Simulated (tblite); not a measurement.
# GFN2-xTB run of CH5FOSi (SMILES C[SiH](O)F)

Aim: the energy difference between two shapes of CH5FOSi at GFN2-xTB, from 2 runs. Input form: a Python script.

The results are computed with tblite 0.8.0.

29 further runs of the same task are left out: 29 set aside as unsound or not needed.

### Step 1. Starting point

CH5FOSi: 9 atoms, total charge 0, spin state singlet. As SMILES, `C[SiH](O)F`. Geometry: optimised at GFN2-xTB. This is one conformer, not always the lowest.

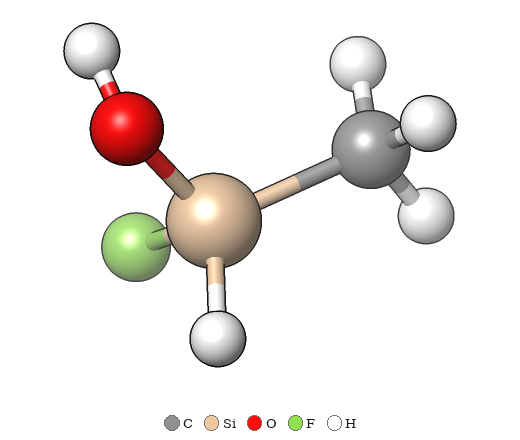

Viewed from a chosen angle; carbon grey, silicon light orange, oxygen red, fluorine green, hydrogen white.

### Step 2. The harmonic vibrations at GFN2-xTB

Input file molecule.xyz:

```xyz
9

C     -1.107674     0.408969     0.199844
Si     0.606076    -0.026444    -0.469959
O      1.695211    -0.387629     0.669123
F      0.411159    -1.351834    -1.378036
H     -1.791274     0.660067    -0.605276
H     -1.067235     1.260857     0.871945
H     -1.546621    -0.422266     0.748221
H      1.268868     0.966029    -1.285321
H      1.620089    -1.153849     1.232359
```

Input file xtb_job.py:

```python
import json
import numpy as np
from tblite.interface import Calculator
from tblite.interface import symbols_to_numbers
from ase.data import atomic_masses

symbols = list(map(str, np.loadtxt("molecule.xyz", skiprows=2, usecols=0, dtype=str, ndmin=1)))
numbers = np.array(symbols_to_numbers(symbols))
positions = np.loadtxt("molecule.xyz", skiprows=2, usecols=(1, 2, 3), ndmin=2) / 0.529177210903

tb = Calculator("GFN2-xTB", numbers, positions, charge=0, uhf=0)
tb.set("verbosity", 0)
tb.set("accuracy", 0.01)
wfn = tb.singlepoint()
h = 0.005  # bohr
n = positions.size
H, D = np.zeros((n, n)), np.zeros((n, 3))
for a in range(n):
    g, d = [], []
    for sign in (1, -1):
        x = positions.ravel().copy()
        x[a] += sign * h
        tb.update(x.reshape(-1, 3))
        y = tb.singlepoint()
        g.append(y.get('gradient').ravel())
        d.append(y.get('dipole'))
    H[a], D[a] = (g[0] - g[1]) / (2 * h), (d[0] - d[1]) / (2 * h)
mass = np.repeat(atomic_masses[numbers], 3)
H = (H + H.T) / 2 / np.sqrt(np.outer(mass, mass))
# project out translations and rotations
com = positions - atomic_masses[numbers] @ positions / atomic_masses[numbers].sum()
T = [np.tile(v, len(numbers)) for v in np.eye(3)] + [np.cross(com, v).ravel() for v in np.eye(3)]
U, sv, _ = np.linalg.svd((np.array(T) * np.sqrt(mass)).T)
Q = U[:, (sv > 1e-3 * sv.max()).sum():]
w, V = np.linalg.eigh(Q.T @ H @ Q)
freq = np.sign(w) * np.sqrt(np.abs(w)) * 5140.487
inten = (((Q @ V).T / np.sqrt(mass)) @ D) ** 2
inten = inten.sum(axis=1) * 974.88
print(f"E = {wfn.get('energy'):.8f} Eh, max gradient {np.abs(wfn.get('gradient')).max():.2e} Eh/bohr")
print("mode   frequency/cm^-1   IR/(km/mol)")
for i, (v, s) in enumerate(zip(freq, inten), 1):
    print(f"{i:4d} {v:14.2f} {s:14.3f}")
zpe = freq[freq > 0].sum() / 2 / 219474.63
print(f"imaginary modes: {(freq < -10).sum()}, zero-point energy {zpe:.6f} Eh = {zpe * 2625.4996:.4f} kJ/mol")
out = {k: np.asarray(wfn.get(k)).tolist() for k in ("energy", "gradient", "charges", "dipole", "orbital-energies", "orbital-occupations")}
out.update(symbols=symbols, positions=(positions * 0.529177210903).tolist(), frequencies=freq.tolist(), intensities=inten.tolist(), zpe=zpe)
json.dump(out, open("results.json", "w"))
```

Run with:

```bash
$ python xtb_job.py
```

Standard output:

```text
E = -15.32747742 Eh, max gradient 2.58e-05 Eh/bohr
mode   frequency/cm^-1   IR/(km/mol)
   1          94.95          0.046
   2         155.90         84.527
   3         192.57          3.263
   4         252.37         59.265
   5         283.56         68.728
   6         616.70         70.117
   7         649.22         36.768
   8         714.14         27.385
   9         784.82        253.544
  10         794.24        109.647
  11         825.27         57.782
  12         848.77        298.384
  13         941.77        291.823
  14        1385.84         23.619
  15        1480.04          0.839
  16        1487.72          0.452
  17        2410.93        230.102
  18        3019.18         26.700
  19        3048.35         29.712
  20        3054.42         11.968
  21        3660.61         21.530
imaginary modes: 0, zero-point energy 0.060830 Eh = 159.7098 kJ/mol
```

Wall time 0.41 s (1 thread of Intel Xeon at 2.70GHz, shared host).

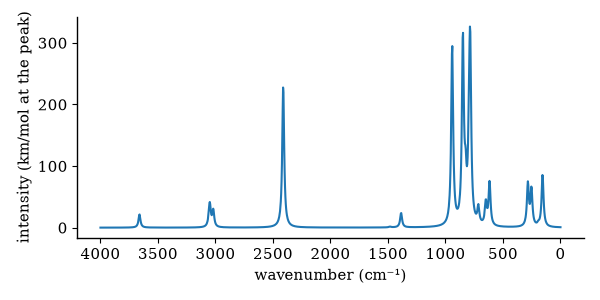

Harmonic infrared spectrum, unscaled, lines broadened by 10 cm⁻¹.

### Step 3. The distorted shape: energy and forces at GFN2-xTB

Input file molecule.xyz:

```xyz
9

C     -1.389528     0.492679    -0.143048
Si     0.268372     0.050579    -0.836848
O      1.699800    -0.426000     0.658800
F      0.055772    -1.209221    -1.802348
H     -2.089628     0.734179    -0.946648
H     -1.312428     1.361679     0.514952
H     -1.814328    -0.335021     0.431552
H      0.883672     1.127979    -1.637748
H      1.474600    -1.073100     1.328200
```

Input file xtb_job.py:

```python
import json
import numpy as np
from tblite.interface import Calculator
from tblite.interface import symbols_to_numbers

symbols = list(map(str, np.loadtxt("molecule.xyz", skiprows=2, usecols=0, dtype=str, ndmin=1)))
numbers = np.array(symbols_to_numbers(symbols))
positions = np.loadtxt("molecule.xyz", skiprows=2, usecols=(1, 2, 3), ndmin=2) / 0.5291772

calculator = Calculator("GFN2-xTB", numbers, positions, charge=0, uhf=0)
calculator.set("accuracy", 0.1)
calculator.add("spin-polarization", 1.0)
result = calculator.singlepoint()

print(f"Energy: {result.get('energy') * 27.211386:.8f} eV")
eps = np.atleast_2d(result.get("orbital-energies")) * 27.211386
occ = np.atleast_2d(result.get("orbital-occupations"))
filled = occ.sum(axis=0) if eps.shape[0] == 1 else occ[0]
homo = np.nonzero(filled > 0.5)[0].max()
print(f"HOMO {eps[0, homo]:.4f} eV")
if homo + 1 < eps.shape[1]:
    print(f"LUMO {eps[0, homo + 1]:.4f} eV, gap {eps[0, homo + 1] - eps[0, homo]:.4f} eV")
mu = result.get("dipole") * 2.541746
print(f"Dipole moment: {np.linalg.norm(mu):.4f} D, components " + " ".join(f"{c:.4f}" for c in mu))
q = result.get("charges")
g = result.get("gradient")
print("atom     charge      dE/dx        dE/dy        dE/dz   (Eh/bohr)")
for i, s in enumerate(symbols):
    print(f"{s:<2}{i + 1:<3} {q[i]:9.4f} {g[i, 0]:12.7f} {g[i, 1]:12.7f} {g[i, 2]:12.7f}")
print(f"gradient norm {np.linalg.norm(g):.6f} Eh/bohr")
out = {k: np.asarray(result.get(k)).tolist() for k in ("energy", "gradient", "charges", "dipole", "orbital-energies", "orbital-occupations")}
out.update(symbols=symbols, positions=(positions * 0.529177210903).tolist())
json.dump(out, open("results.json", "w"))
```

Run with:

```bash
$ python xtb_job.py
```

Standard output:

```text
------------------------------------------------------------
  cycle        total energy    energy error   density error
------------------------------------------------------------
      1     -14.90892723153  -1.5013221E+01   2.1422048E-01
      2     -15.22966537264  -3.2073814E-01   7.3173415E-02
      3     -15.25395559341  -2.4290221E-02   5.2609149E-02
      4     -15.26424705019  -1.0291457E-02   2.9946639E-02
      5     -15.25581890901   8.4281412E-03   3.0455415E-02
      6     -15.26467416217  -8.8552532E-03   8.1941862E-03
      7     -15.26438027343   2.9388874E-04   5.4785738E-03
      8     -15.26472250258  -3.4222915E-04   1.4280432E-03
      9     -15.26472300878  -5.0619963E-07   1.9140601E-04
     10     -15.26472308856  -7.9774944E-08   1.3150287E-04
     11     -15.26472310072  -1.2158980E-08   2.5689275E-05
     12     -15.26472310132  -6.0086691E-10   5.7053985E-06
     13     -15.26472310100   3.2154190E-10   5.5462266E-06
     14     -15.26472310132  -3.2169822E-10   2.9322949E-06
     15     -15.26472310137  -5.3812954E-11   4.3603642E-07
------------------------------------------------------------

 total:                                   0.010 sec
Energy: -415.37427249 eV
HOMO -11.1026 eV
LUMO -6.0525 eV, gap 5.0501 eV
Dipole moment: 3.1195 D, components -2.9187 1.0914 0.1446
atom     charge      dE/dx        dE/dy        dE/dz   (Eh/bohr)
C 1     -0.1995    0.0117044   -0.0017931   -0.0111868
Si2      0.6192   -0.0619031    0.0059205   -0.0385433
O 3     -0.5877    0.0468543   -0.0178015    0.0520832
F 4     -0.2412   -0.0031615    0.0035270   -0.0010553
H 5      0.0518   -0.0026857    0.0008665   -0.0031392
H 6      0.0516    0.0027837    0.0038278    0.0019235
H 7      0.0639    0.0010198   -0.0038105    0.0007289
H 8     -0.0191   -0.0006043    0.0116652   -0.0082410
H 9      0.2610    0.0059922   -0.0024019    0.0074300
gradient norm 0.105961 Eh/bohr
```

Wall time 0.22 s (1 thread of Intel Xeon at 2.70GHz, shared host).

### Step 4. Results

At GFN2-xTB:

| quantity | value |
| --- | --- |
| first shape: total energy | -15.32748 Eh |
| first shape: dipole moment | 1.97 D |
| first shape: HOMO energy | -11.21 eV |
| first shape: LUMO energy | -4.08 eV |
| first shape: HOMO–LUMO gap | 7.13 eV |
| first shape: largest force on an atom | 0.001 eV/Å |
| first shape: lowest harmonic wavenumber | 95 cm⁻¹ |
| first shape: highest harmonic wavenumber | 3661 cm⁻¹ |
| first shape: zero-point energy | 159.7 kJ/mol |
| distorted shape: total energy | -15.26472 Eh |
| distorted shape: dipole moment | 3.12 D |
| distorted shape: HOMO energy | -11.10 eV |
| distorted shape: LUMO energy | -6.05 eV |
| distorted shape: HOMO–LUMO gap | 5.05 eV |
| distorted shape: largest force on an atom | 3.762 eV/Å |
| energy change with the atoms displaced | 1.708 eV |

In words: With the atoms displaced the energy rises by 1.71 eV (39 kcal/mol). All 21 modes (first shape) are real, so the shape is a minimum at this level. Mulliken charges (first shape) run from -0.47 on O3 to +0.60 on Si2. Mulliken charges (distorted shape) run from -0.59 on O3 to +0.62 on Si2.
